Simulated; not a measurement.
CH₅F₂GeO (SMILES [CH3][Ge]([OH2+])([F])[F]) (charge +1)

Input file:

```
crystal:
  periodic: [false, false, false]
  atoms:
    - {symbol: C, position_ang: [0.268236, 0.770775, -1.156245]}
    - {symbol: F, position_ang: [-2.594972, -0.388550, -0.484712]}
    - {symbol: F, position_ang: [-2.208410, 2.369748, -0.015103]}
    - {symbol: Ge, position_ang: [-1.419043, 0.858635, -0.283704]}
    - {symbol: O, position_ang: [-1.214803, 0.495706, 1.678989]}
    - {symbol: H, position_ang: [0.677830, -0.235772, -1.024454]}
    - {symbol: H, position_ang: [0.100489, 0.976221, -2.220146]}
    - {symbol: H, position_ang: [0.925871, 1.530790, -0.722449]}
    - {symbol: H, position_ang: [-1.435234, 1.234692, 2.281573]}
    - {symbol: H, position_ang: [-1.651832, -0.311567, 2.018274]}
basis:
  gaussian:
    orbitals: def2-TZVPD
hamiltonian:
  xc: {name: PBE0}
output:
  forces: true
  orbitals: {seedname: orbitals}
total_charge: 1
```

Command:

```sh
dft run input.yaml --threads 2 --pin off --max-ram 4350MiB --events-out events.jsonl --progress --plain --runs-dir runs
```

Geometry: PBE0-D3(BJ)/pcseg-1.

The calculation used isolated molecule in a Gaussian basis; Kohn-Sham density functional theory, functional PBE0.

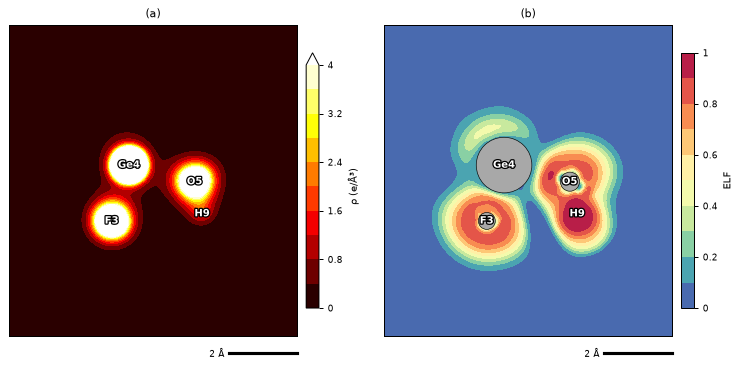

Figure 1. (a) total electron density; (b) electron localisation function on the plane of atoms F3, Ge4 and O5. Grey discs cover the atomic cores in the ELF map.

**What does the map show?**

The section cuts through F, Ge, O and H sites. Ge–F (1.73 Å): ρ is about 1 e/Å³ halfway; the ELF peaks at about 0.80 in the valence shell of F, 0.6 Å from its nucleus, and is about 0.25 at the midpoint. Ge–O (2.01 Å): ρ at the midpoint is about 0.58 e/Å³; the ELF peaks at about 0.90 in the valence shell of O, 0.7 Å from its nucleus, and is about 0.35 at the midpoint. O–H (0.98 Å): ρ at the midpoint is about 3.7 e/Å³; the ELF climbs to about 1 towards the hydrogen, as it does in any bond to H (an ordinary covalent bond to hydrogen). The ELF also peaks beside F3, away from the bonds: lone-pair regions.

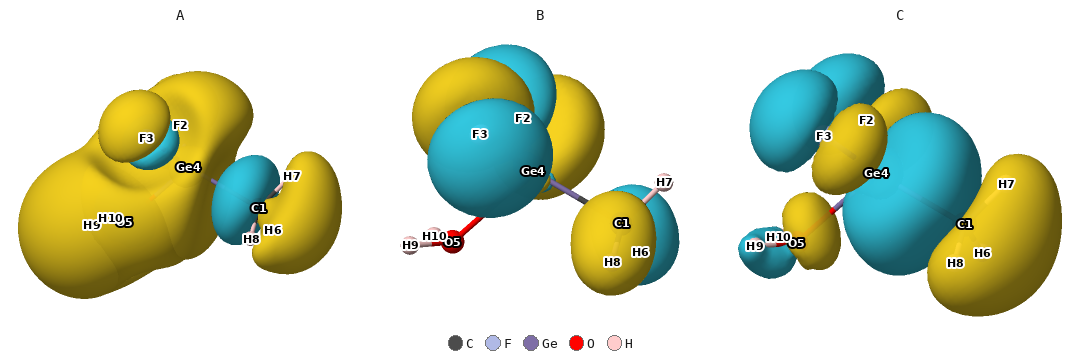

Figure 2. Three frontier orbitals at ±0.05 Å⁻³ᐟ² (yellow and cyan are the two phases), in no order.

**Which picture is the HOMO−1, the HOMO and the LUMO?**

B is the HOMO−1 (−16.83 eV). Its weight (Hirshfeld) is mainly on F2 (about 45 %) and F3 (about 45 %); largely a combination of lone pairs on F2 and F3. C is the HOMO (−15.99 eV). It lies mainly on C1 (about 30 %), Ge4 (about 20 %), F2 (about 20 %) and F3 (about 20 %). A is the LUMO (−6.34 eV). It lies mainly on Ge4 (about 30 %), C1 (about 15 %), O5 (about 15 %), H9 (about 10 %), H10 (about 10 %), F2 (about 10 %) and F3 (about 10 %).

**What is the HOMO–LUMO gap?**

9.65 eV between the orbital energies.

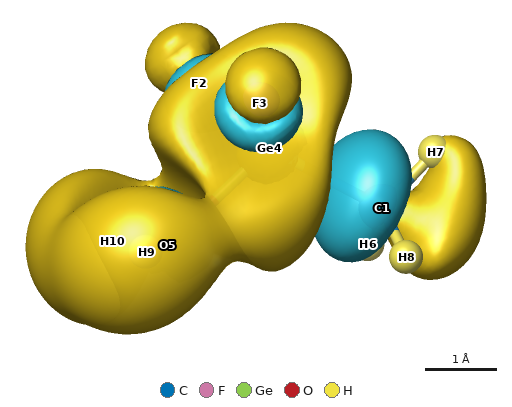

Figure 3. One frontier orbital at ±0.08 Å⁻³ᐟ² (yellow and cyan are the two phases), seen at a tilt.

**Which orbital is it: HOMO or LUMO?**

The LUMO, at −6.34 eV. By Hirshfeld shares it lies mainly on Ge4 (about 30 %), C1 (about 15 %), O5 (about 15 %), H9 (about 10 %), H10 (about 10 %), F2 (about 10 %) and F3 (about 10 %).

Time and hardware: the run behind this (10 atoms in its input) took 5.7 s of wall time on 2 threads of Intel Xeon 6975P-C (Granite Rapids). The host was shared, so the time is rough. The program was a development build.
